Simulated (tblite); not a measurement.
**Geometry relaxation of BSi3H9O3**

BSi3H9O3, SMILES [SiH3]OB(O[SiH3])O[SiH3], computed with GFN2-xTB geometry optimisation, gas phase (tblite 0.8.0).

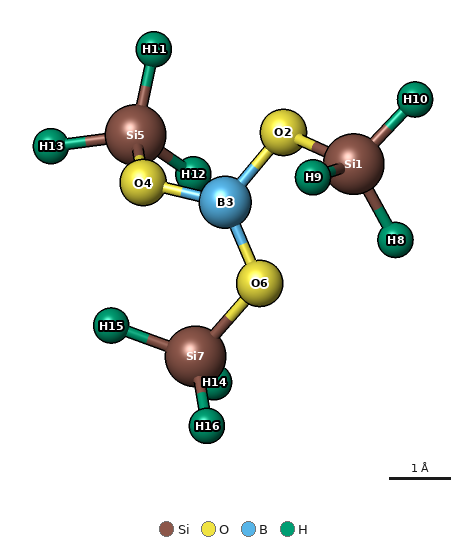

*The input geometry (ball-and-stick view, seen at a tilt; atoms are numbered from 1 in the order of the input).*

Bond lengths as drawn: B–O 1.44 to 1.50 Å, H–Si 1.44 to 1.50 Å and O–Si 1.69 to 1.74 Å.

### Input
```
{"job": {"kind": "relax", "xc": "GFN2-xTB", "basis": "xTB"}, "charge": 0, "multiplicity": 1}
Si     2.698428    -0.708828    -0.267468
O      1.606535     0.637050    -0.119197
B      0.285912     0.051650     0.292246
O     -0.584502     0.885616     1.078291
Si    -1.075609     2.320774     0.301063
O     -0.088967    -1.205946    -0.318802
Si    -1.713665    -1.613021    -0.097666
H      2.219258    -1.723807    -1.216501
H      2.882997    -1.348713     1.031405
H      3.962938    -0.169779    -0.776146
H     -0.084552     3.363798     0.333903
H     -1.351828     1.987504    -1.090323
H     -2.298168     2.792989     0.985779
H     -2.547202    -1.334555    -1.310352
H     -2.255525    -0.844897     1.038542
H     -1.709078    -3.066239     0.196621
```

The first line tells a small driver script what to run in tblite; the rest is the geometry in Å.

Run on 1 CPU thread, shared host.

Launch command:
```bash
OMP_NUM_THREADS=1 python <driver script> task.json out
```

### Log
```
step      E/eV     max force
  0    -638.95155    4.140
  1    -639.50027    2.872
  2    -639.92403    2.403
  3    -640.03090    0.802
  4    -640.09086    0.579
  5    -640.20862    0.720
  6    -640.26481    0.664
  7    -640.35291    0.552
  8    -640.38639    0.421
  9    -640.41335    0.386
 10    -640.43683    0.392
 11    -640.46273    0.426
 12    -640.49720    0.447
 13    -640.53874    0.482
 14    -640.57076    0.389
 15    -640.58729    0.262
 16    -640.59964    0.274
 17    -640.61335    0.330
 18    -640.62869    0.362
 19    -640.64514    0.320
 20    -640.65987    0.230
 21    -640.66919    0.166
 22    -640.67357    0.148
 23    -640.67769    0.161
 24    -640.68370    0.174
 25    -640.69110    0.197
 26    -640.69835    0.172
 27    -640.70265    0.135
 28    -640.70373    0.086
 29    -640.70414    0.067
 30    -640.70439    0.046
 31    -640.70474    0.040
 32    -640.70493    0.041
 33    -640.70523    0.035
 34    -640.70543    0.036
 35    -640.70564    0.033
 36    -640.70580    0.026
 37    -640.70594    0.024
 38    -640.70607    0.026
 39    -640.70621    0.029
 40    -640.70641    0.040
 41    -640.70666    0.048
 42    -640.70692    0.049
 43    -640.70714    0.042
 44    -640.70737    0.031
 45    -640.70764    0.036
 46    -640.70802    0.055
 47    -640.70861    0.094
 48    -640.70964    0.139
 49    -640.71154    0.179
 50    -640.71473    0.185
 51    -640.71927    0.179
 52    -640.72357    0.172
 53    -640.70871    0.634
 54    -640.72730    0.126
 55    -640.72901    0.135
 56    -640.73322    0.163
 57    -640.73675    0.225
 58    -640.74051    0.130
 59    -640.74342    0.103
 60    -640.74549    0.107
 61    -640.74700    0.081
 62    -640.74841    0.095
 63    -640.74937    0.069
 64    -640.74992    0.046
 65    -640.75019    0.032
 66    -640.75042    0.036
 67    -640.75067    0.042
 68    -640.75096    0.047
 69    -640.75116    0.031
 70    -640.75126    0.019
 71    -640.75130    0.019
 72    -640.75134    0.018
 73    -640.75140    0.020
 74    -640.75151    0.026
 75    -640.75167    0.032
 76    -640.75185    0.030
 77    -640.75198    0.022
 78    -640.75207    0.023
 79    -640.75215    0.023
 80    -640.75229    0.034
 81    -640.75254    0.047
 82    -640.75292    0.054
 83    -640.75337    0.051
 84    -640.75379    0.053
 85    -640.75410    0.050
 86    -640.75437    0.044
 87    -640.75469    0.046
 88    -640.75503    0.050
 89    -640.75530    0.045
 90    -640.75552    0.036
 91    -640.75572    0.034
 92    -640.75590    0.036
 93    -640.75605    0.037
 94    -640.75614    0.022
 95    -640.75618    0.013
 96    -640.75620    0.013
 97    -640.75625    0.021
 98    -640.75632    0.032
 99    -640.75641    0.035
100    -640.75651    0.022
101    -640.75657    0.019
102    -640.75662    0.022
103    -640.75668    0.019
104    -640.75677    0.023
105    -640.75686    0.022
106    -640.75694    0.020
107    -640.75702    0.018
108    -640.75707    0.016
109    -640.75710    0.013
110    -640.75714    0.013
111    -640.75718    0.016
112    -640.75723    0.017
113    -640.75729    0.019
114    -640.75734    0.017
115    -640.75739    0.017
116    -640.75742    0.014
117    -640.75746    0.013
118    -640.75750    0.016
119    -640.75754    0.018
120    -640.75760    0.019
121    -640.75765    0.017
122    -640.75770    0.017
123    -640.75777    0.028
124    -640.75788    0.041
125    -640.75804    0.049
126    -640.75823    0.043
127    -640.75841    0.030
128    -640.75853    0.024
129    -640.75862    0.033
130    -640.75872    0.039
131    -640.75888    0.037
132    -640.75911    0.040
133    -640.75930    0.044
134    -640.75947    0.040
135    -640.75959    0.031
136    -640.75968    0.027
137    -640.75978    0.046
138    -640.75990    0.046
139    -640.76011    0.044
140    -640.76024    0.037
141    -640.76041    0.031
142    -640.76057    0.039
143    -640.76075    0.040
144    -640.76091    0.035
145    -640.76105    0.033
146    -640.76120    0.050
147    -640.76145    0.045
148    -640.76204    0.049
149    -640.76235    0.041
150    -640.76266    0.041
151    -640.76297    0.035
152    -640.76321    0.034
153    -640.76349    0.042
154    -640.76374    0.042
155    -640.76399    0.055
156    -640.76421    0.050
157    -640.76447    0.041
158    -640.76462    0.031
159    -640.76472    0.018
160    -640.76478    0.016
161    -640.76483    0.015
162    -640.76488    0.015
163    -640.76491    0.012
164    -640.76494    0.012
165    -640.76495    0.012
166    -640.76497    0.013
167    -640.76498    0.011
168    -640.76499    0.010
169    -640.76501    0.010
170    -640.76502    0.007
```

### Trajectory as extended XYZ (Å, eV, eV/Å), 14 of the 26 frames kept, from step=0 to step=170
```
16
Properties=species:S:1:pos:R:3:forces:R:3 step=0 energy=-638.95155
Si    2.6984   -0.7088   -0.2675   -0.5530   1.0410  -0.3310
O     1.6065    0.6370   -0.1192   -1.8080  -3.5780   1.0330
B     0.2859    0.0517    0.2922    0.9000   1.0500  -1.0450
O    -0.5845    0.8856    1.0783    1.2600  -0.3040  -2.5480
Si   -1.0756    2.3208    0.3011   -0.1640  -0.9780   0.6900
O    -0.0890   -1.2059   -0.3188   -0.8780   2.7350   2.0110
Si   -1.7137   -1.6130   -0.0977    0.1580  -0.2860  -0.0920
H     2.2193   -1.7238   -1.2165    0.0470   0.1940   0.0460
H     2.8830   -1.3487    1.0314   -0.0420   0.0780   0.1470
H     3.9629   -0.1698   -0.7761   -0.2690   0.2660   0.1070
H    -0.0846    3.3638    0.3339    0.4400   0.1820   0.1360
H    -1.3518    1.9875   -1.0903   -0.1140  -0.0340  -0.1540
H    -2.2982    2.7930    0.9858    0.3030  -0.4230   0.0440
H    -2.5472   -1.3346   -1.3104    0.5450   0.0030   0.3110
H    -2.2555   -0.8449    1.0385   -0.0230  -0.3320  -0.2370
H    -1.7091   -3.0662    0.1966    0.1980   0.3860  -0.1180
16
Properties=species:S:1:pos:R:3:forces:R:3 step=14 energy=-640.57076
Si    2.7706   -0.8482   -0.2534    0.2160   0.1280  -0.0900
O     1.6140    0.2557    0.0276   -0.2140  -0.2770   0.1710
B     0.3017    0.0762    0.2535    0.1550   0.1910  -0.1740
O    -0.4233    1.0789    0.7733   -0.0590   0.0520  -0.0840
Si   -1.0680    2.4382    0.1969   -0.2200   0.1470   0.0500
O    -0.2997   -1.0710   -0.1026    0.0490   0.0770   0.2090
Si   -1.8234   -1.6127   -0.0128   -0.1340  -0.1960   0.0020
H     2.3718   -1.8132   -1.2716   -0.0080  -0.1050  -0.0180
H     3.0888   -1.4914    1.0192    0.0340  -0.0780   0.0160
H     3.7887    0.0673   -0.7403    0.2040   0.0200  -0.0480
H    -0.0678    3.5045    0.3134   -0.0820  -0.0140  -0.0550
H    -1.5149    2.2658   -1.2013    0.0950   0.0500   0.1660
H    -2.2127    2.5677    1.1007    0.0270   0.1080  -0.0330
H    -2.4228   -1.3181   -1.3135   -0.0840   0.0430  -0.0110
H    -2.6071   -1.0444    1.0949    0.0990  -0.0370  -0.1430
H    -1.5491   -3.0318    0.1774   -0.0780  -0.1110   0.0420
16
Properties=species:S:1:pos:R:3:forces:R:3 step=28 energy=-640.70373
Si    2.8964   -0.9055   -0.2498   -0.0230   0.0030   0.0110
O     1.6290    0.0034    0.1756   -0.0170   0.0440  -0.0070
B     0.2933    0.0675    0.2640   -0.0120   0.0210  -0.0060
O    -0.2972    1.2454    0.4994    0.0660  -0.0540  -0.0150
Si   -1.1225    2.5841    0.1716    0.0270  -0.0020  -0.0190
O    -0.4310   -1.0557    0.1136    0.0290   0.0110   0.0270
Si   -1.9030   -1.7057    0.0063   -0.0180   0.0160  -0.0160
H     2.5486   -1.8607   -1.3052   -0.0100  -0.0040   0.0190
H     3.3544   -1.6027    0.9530   -0.0030   0.0060  -0.0040
H     3.8382    0.0993   -0.7366    0.0340   0.0110  -0.0010
H    -0.1824    3.6996    0.3057   -0.0240  -0.0100  -0.0030
H    -1.6419    2.4974   -1.1978   -0.0090   0.0060   0.0360
H    -2.2000    2.6498    1.1600    0.0130  -0.0260  -0.0060
H    -2.4390   -1.3626   -1.3123   -0.0360  -0.0200  -0.0180
H    -2.7881   -1.2003    1.0594    0.0120  -0.0150  -0.0060
H    -1.6080   -3.1297    0.1545   -0.0290   0.0120   0.0070
16
Properties=species:S:1:pos:R:3:forces:R:3 step=42 energy=-640.70692
Si    2.9097   -0.9064   -0.2451    0.0080  -0.0060  -0.0090
O     1.6349   -0.0031    0.1632    0.0080  -0.0140   0.0140
B     0.3003    0.0686    0.2535    0.0150   0.0070  -0.0470
O    -0.2611    1.2629    0.4571   -0.0070  -0.0150   0.0100
Si   -1.1235    2.5855    0.1697   -0.0060  -0.0080   0.0180
O    -0.4402   -1.0476    0.1284    0.0030   0.0090   0.0120
Si   -1.9117   -1.6989    0.0058    0.0060   0.0030  -0.0210
H     2.5523   -1.8685   -1.2903    0.0190  -0.0080  -0.0010
H     3.3692   -1.5972    0.9606   -0.0080   0.0060   0.0070
H     3.8589    0.0962   -0.7286   -0.0050  -0.0190   0.0010
H    -0.2005    3.7126    0.3032   -0.0060   0.0150   0.0090
H    -1.6710    2.5144   -1.1862   -0.0230  -0.0070  -0.0190
H    -2.1828    2.6054    1.1783   -0.0100   0.0040   0.0080
H    -2.4522   -1.3731   -1.3155   -0.0070   0.0160  -0.0130
H    -2.8025   -1.2017    1.0556    0.0020   0.0170   0.0140
H    -1.6326   -3.1256    0.1516    0.0100   0.0010   0.0150
16
Properties=species:S:1:pos:R:3:forces:R:3 step=56 energy=-640.73322
Si    3.0014   -0.9946   -0.2009   -0.0620   0.0330   0.0520
O     1.7073   -0.0413   -0.0364    0.1540  -0.0500  -0.0130
B     0.3838    0.1108    0.0538    0.0210   0.0150  -0.0500
O    -0.0891    1.3524    0.1884   -0.0690   0.1460  -0.0060
Si   -1.2344    2.4827    0.2234    0.0190  -0.0100  -0.0340
O    -0.4227   -0.9631   -0.0003   -0.0920  -0.0660  -0.0180
Si   -1.9293   -1.5427   -0.0285    0.0330   0.0270   0.0770
H     2.7232   -2.0536   -1.1788    0.0230  -0.0210   0.1190
H     3.3154   -1.4828    1.1495   -0.0120  -0.0520  -0.1490
H     4.0345   -0.0931   -0.7120   -0.0310   0.0260   0.0110
H    -0.4737    3.7257    0.3507   -0.0220  -0.0160   0.0520
H    -1.9824    2.4739   -1.0400   -0.0010  -0.0660   0.0560
H    -2.1094    2.2169    1.3695    0.0020   0.0310  -0.0390
H    -2.5210   -1.2613   -1.3393    0.0320  -0.0230   0.0110
H    -2.7529   -0.9434    1.0275    0.0210   0.0240  -0.0200
H    -1.7036   -2.9630    0.2346   -0.0160   0.0040  -0.0510
16
Properties=species:S:1:pos:R:3:forces:R:3 step=70 energy=-640.75126
Si    3.0145   -1.0172   -0.1832    0.0050  -0.0040   0.0040
O     1.7433   -0.0238   -0.1406    0.0110  -0.0010   0.0120
B     0.4214    0.1492   -0.0437    0.0060   0.0020   0.0060
O    -0.0374    1.4015    0.0866   -0.0020  -0.0060   0.0010
Si   -1.2723    2.4241    0.2444    0.0010   0.0070   0.0060
O    -0.3991   -0.9171   -0.0757   -0.0010  -0.0020  -0.0040
Si   -1.9167   -1.4627   -0.0361    0.0010   0.0000   0.0020
H     2.7694   -2.1585   -1.0684   -0.0150   0.0040   0.0030
H     3.2700   -1.4742    1.1849   -0.0040   0.0020  -0.0080
H     4.0669   -0.1434   -0.6972    0.0040  -0.0070  -0.0060
H    -0.5922    3.7056    0.4114   -0.0120   0.0120  -0.0070
H    -2.0995    2.3720   -0.9634   -0.0010  -0.0050  -0.0060
H    -2.0717    2.0718    1.4212    0.0040  -0.0050   0.0040
H    -2.5308   -1.2222   -1.3434    0.0030   0.0040  -0.0080
H    -2.6888   -0.7983    1.0167   -0.0070   0.0060   0.0050
H    -1.7298   -2.8832    0.2479    0.0090  -0.0080  -0.0030
16
Properties=species:S:1:pos:R:3:forces:R:3 step=84 energy=-640.75379
Si    2.9976   -1.0319   -0.1790   -0.0150  -0.0150  -0.0030
O     1.7658    0.0094   -0.0827   -0.0130  -0.0080  -0.0110
B     0.4392    0.1752   -0.0196    0.0230  -0.0090   0.0180
O    -0.0328    1.4214    0.1191   -0.0020   0.0090  -0.0200
Si   -1.2931    2.4200    0.2455    0.0400  -0.0190  -0.0230
O    -0.3719   -0.8983   -0.0899   -0.0020   0.0250   0.0010
Si   -1.8873   -1.4503   -0.0517   -0.0120   0.0070   0.0020
H     2.6806   -2.1652   -1.0522   -0.0100   0.0090   0.0050
H     3.2837   -1.4984    1.1786   -0.0010   0.0010   0.0110
H     4.0623   -0.2010   -0.7351    0.0040   0.0120  -0.0100
H    -0.6552    3.7276    0.3766    0.0050  -0.0020  -0.0140
H    -2.1168    2.3193   -0.9647    0.0070  -0.0090   0.0510
H    -2.0560    2.0663    1.4437   -0.0500   0.0060   0.0040
H    -2.5045   -1.2058   -1.3570    0.0110   0.0010  -0.0130
H    -2.6677   -0.7939    1.0007    0.0020   0.0040   0.0050
H    -1.6969   -2.8708    0.2291    0.0140  -0.0110  -0.0060
16
Properties=species:S:1:pos:R:3:forces:R:3 step=91 energy=-640.75572
Si    2.9829   -1.0443   -0.1762   -0.0140  -0.0050  -0.0080
O     1.7801    0.0269   -0.0358   -0.0060  -0.0230  -0.0170
B     0.4531    0.1967    0.0055    0.0040   0.0010   0.0030
O    -0.0189    1.4438    0.1372    0.0070   0.0110   0.0140
Si   -1.2998    2.4164    0.2488   -0.0160   0.0130  -0.0180
O    -0.3621   -0.8706   -0.0856    0.0250  -0.0230   0.0020
Si   -1.8686   -1.4453   -0.0629    0.0120   0.0160   0.0100
H     2.6073   -2.1627   -1.0452    0.0010  -0.0020   0.0150
H     3.2983   -1.5178    1.1727   -0.0040  -0.0010   0.0010
H     4.0493   -0.2398   -0.7676    0.0010   0.0120  -0.0030
H    -0.6803    3.7351    0.3439    0.0010   0.0070  -0.0040
H    -2.1327    2.2729   -0.9499    0.0060  -0.0040   0.0220
H    -2.0697    2.0801    1.4494   -0.0020   0.0010   0.0010
H    -2.4725   -1.1991   -1.3731   -0.0060   0.0040  -0.0170
H    -2.6539   -0.8021    0.9932   -0.0200   0.0000   0.0030
H    -1.6655   -2.8666    0.2070    0.0120  -0.0070  -0.0040
16
Properties=species:S:1:pos:R:3:forces:R:3 step=105 energy=-640.75686
Si    2.9733   -1.0516   -0.1814   -0.0010   0.0160  -0.0040
O     1.7867    0.0380   -0.0389   -0.0050   0.0030   0.0060
B     0.4606    0.2077    0.0248   -0.0100   0.0020  -0.0060
O    -0.0140    1.4519    0.1785    0.0010  -0.0010  -0.0040
Si   -1.3046    2.4170    0.2551    0.0180   0.0110   0.0070
O    -0.3510   -0.8619   -0.0710    0.0060  -0.0060   0.0050
Si   -1.8553   -1.4419   -0.0693    0.0060  -0.0030  -0.0150
H     2.5702   -2.1758   -1.0298    0.0110   0.0000   0.0000
H     3.2957   -1.5183    1.1686    0.0030   0.0040  -0.0010
H     4.0396   -0.2578   -0.7900   -0.0120  -0.0170   0.0020
H    -0.6927    3.7423    0.3128   -0.0110  -0.0090  -0.0010
H    -2.1360    2.2355   -0.9382   -0.0010  -0.0050   0.0030
H    -2.0755    2.1035    1.4616    0.0050   0.0050   0.0010
H    -2.4481   -1.1889   -1.3842    0.0010   0.0040  -0.0100
H    -2.6620   -0.8113    0.9780   -0.0090  -0.0030   0.0120
H    -1.6398   -2.8647    0.1848   -0.0040   0.0010   0.0060
16
Properties=species:S:1:pos:R:3:forces:R:3 step=119 energy=-640.75754
Si    2.9678   -1.0567   -0.1797   -0.0010  -0.0100   0.0070
O     1.7906    0.0433   -0.0422   -0.0050   0.0070   0.0010
B     0.4654    0.2180    0.0294    0.0010   0.0020   0.0040
O    -0.0050    1.4643    0.1802    0.0020   0.0070  -0.0040
Si   -1.3065    2.4144    0.2645   -0.0040  -0.0140  -0.0090
O    -0.3488   -0.8498   -0.0538    0.0080  -0.0150  -0.0020
Si   -1.8500   -1.4353   -0.0824   -0.0130   0.0000   0.0050
H     2.5569   -2.1950   -1.0055   -0.0040   0.0010   0.0060
H     3.2981   -1.4996    1.1765    0.0070   0.0020  -0.0040
H     4.0325   -0.2861   -0.8168    0.0060   0.0090  -0.0030
H    -0.7174    3.7496    0.2854    0.0110   0.0070  -0.0020
H    -2.1576    2.1960   -0.9090   -0.0040   0.0040   0.0060
H    -2.0479    2.1106    1.4910   -0.0020   0.0040   0.0110
H    -2.4183   -1.1703   -1.4060   -0.0040  -0.0060  -0.0020
H    -2.6778   -0.8213    0.9598    0.0020   0.0050  -0.0060
H    -1.6350   -2.8585    0.1699   -0.0010  -0.0020  -0.0080
16
Properties=species:S:1:pos:R:3:forces:R:3 step=133 energy=-640.75930
Si    2.9689   -1.0560   -0.1610    0.0110   0.0160  -0.0270
O     1.7916    0.0473   -0.0414    0.0190  -0.0220   0.0020
B     0.4653    0.2123    0.0263    0.0000  -0.0180   0.0110
O    -0.0146    1.4573    0.1431    0.0200   0.0110   0.0060
Si   -1.3107    2.4050    0.2889    0.0040   0.0400   0.0170
O    -0.3402   -0.8654   -0.0252   -0.0120  -0.0060  -0.0270
Si   -1.8492   -1.4266   -0.1232    0.0080  -0.0070  -0.0150
H     2.5355   -2.2362   -0.9136    0.0020   0.0010   0.0130
H     3.3476   -1.4251    1.2044   -0.0010   0.0060  -0.0030
H     4.0080   -0.3161   -0.8763   -0.0130  -0.0080   0.0150
H    -0.7259    3.7418    0.2087   -0.0120  -0.0160  -0.0120
H    -2.2554    2.1341   -0.7976   -0.0100   0.0030  -0.0080
H    -1.9426    2.1534    1.5865   -0.0090  -0.0010   0.0080
H    -2.3709   -1.1432   -1.4637    0.0090  -0.0100   0.0110
H    -2.7060   -0.8038    0.8888   -0.0030  -0.0010   0.0100
H    -1.6543   -2.8551    0.1165   -0.0120   0.0100  -0.0010
16
Properties=species:S:1:pos:R:3:forces:R:3 step=147 energy=-640.76145
Si    2.9761   -1.0553   -0.1441   -0.0300   0.0160  -0.0050
O     1.7939    0.0440   -0.0312   -0.0380  -0.0230   0.0070
B     0.4653    0.1992    0.0265   -0.0210   0.0010  -0.0110
O    -0.0258    1.4377    0.1716    0.0010   0.0120   0.0060
Si   -1.3102    2.4006    0.3317    0.0040  -0.0270  -0.0170
O    -0.3349   -0.8816   -0.0696   -0.0080   0.0170  -0.0020
Si   -1.8520   -1.4208   -0.1847    0.0160   0.0050  -0.0040
H     2.5237   -2.2873   -0.7956    0.0110   0.0090   0.0080
H     3.4096   -1.3226    1.2273    0.0160  -0.0110   0.0150
H     3.9742   -0.3525   -0.9463    0.0100   0.0000  -0.0110
H    -0.7476    3.7266    0.0941    0.0140   0.0040   0.0010
H    -2.3459    2.0633   -0.6505    0.0150  -0.0130  -0.0050
H    -1.8381    2.2402    1.6877    0.0030   0.0020   0.0240
H    -2.3304   -1.1319   -1.5404   -0.0150  -0.0160   0.0290
H    -2.7153   -0.7836    0.8158    0.0090  -0.0040  -0.0260
H    -1.6955   -2.8524    0.0692    0.0110   0.0270  -0.0100
16
Properties=species:S:1:pos:R:3:forces:R:3 step=161 energy=-640.76483
Si    2.9857   -1.0495   -0.1234    0.0050  -0.0050   0.0120
O     1.7779    0.0143    0.0174   -0.0090  -0.0100  -0.0030
B     0.4524    0.1908    0.0299   -0.0060   0.0120  -0.0030
O    -0.0208    1.4285    0.2288   -0.0020  -0.0020   0.0070
Si   -1.2991    2.4010    0.3685    0.0020   0.0070   0.0040
O    -0.3613   -0.8648   -0.1597    0.0070  -0.0050   0.0010
Si   -1.8719   -1.4219   -0.2449    0.0000   0.0060   0.0050
H     2.5476   -2.3233   -0.6989   -0.0040   0.0020   0.0000
H     3.4905   -1.2441    1.2369    0.0050   0.0030  -0.0060
H     3.9246   -0.3607   -1.0068    0.0060  -0.0010  -0.0030
H    -0.7506    3.7048    0.0037    0.0000   0.0020  -0.0010
H    -2.3764    1.9912   -0.5380   -0.0060   0.0020   0.0030
H    -1.7494    2.3413    1.7616    0.0040  -0.0070  -0.0130
H    -2.3686   -1.1666   -1.5989   -0.0010   0.0010   0.0010
H    -2.7315   -0.7716    0.7486   -0.0050  -0.0030  -0.0030
H    -1.7020   -2.8458    0.0365    0.0040  -0.0010  -0.0030
16
Properties=species:S:1:pos:R:3:forces:R:3 step=170 energy=-640.76502
Si    2.9882   -1.0484   -0.1210   -0.0020  -0.0010   0.0060
O     1.7741    0.0081    0.0202   -0.0050  -0.0020  -0.0020
B     0.4490    0.1879    0.0327   -0.0010   0.0030   0.0040
O    -0.0221    1.4264    0.2317    0.0020  -0.0020  -0.0040
Si   -1.2960    2.4046    0.3716    0.0020  -0.0020   0.0070
O    -0.3667   -0.8665   -0.1543    0.0040   0.0000  -0.0010
Si   -1.8763   -1.4243   -0.2512    0.0020   0.0020   0.0030
H     2.5509   -2.3278   -0.6847    0.0010   0.0020   0.0050
H     3.5062   -1.2269    1.2365   -0.0010   0.0000  -0.0060
H     3.9199   -0.3634   -1.0156   -0.0010   0.0000  -0.0030
H    -0.7475    3.7032   -0.0118   -0.0020  -0.0020   0.0010
H    -2.3864    1.9902   -0.5172    0.0000   0.0020  -0.0030
H    -1.7313    2.3545    1.7693    0.0000   0.0020  -0.0030
H    -2.3646   -1.1661   -1.6076   -0.0010   0.0020  -0.0030
H    -2.7466   -0.7793    0.7365    0.0020  -0.0010   0.0000
H    -1.7038   -2.8485    0.0263    0.0000  -0.0040  -0.0010
```

### Key numbers

```csv
quantity,value
outcome,converged
total energy,−640.7650 eV
wall time,4.4 s
peak memory,0.18 GiB
```

Hardware: one thread of Arm Neoverse V1. The machine was shared with other jobs.
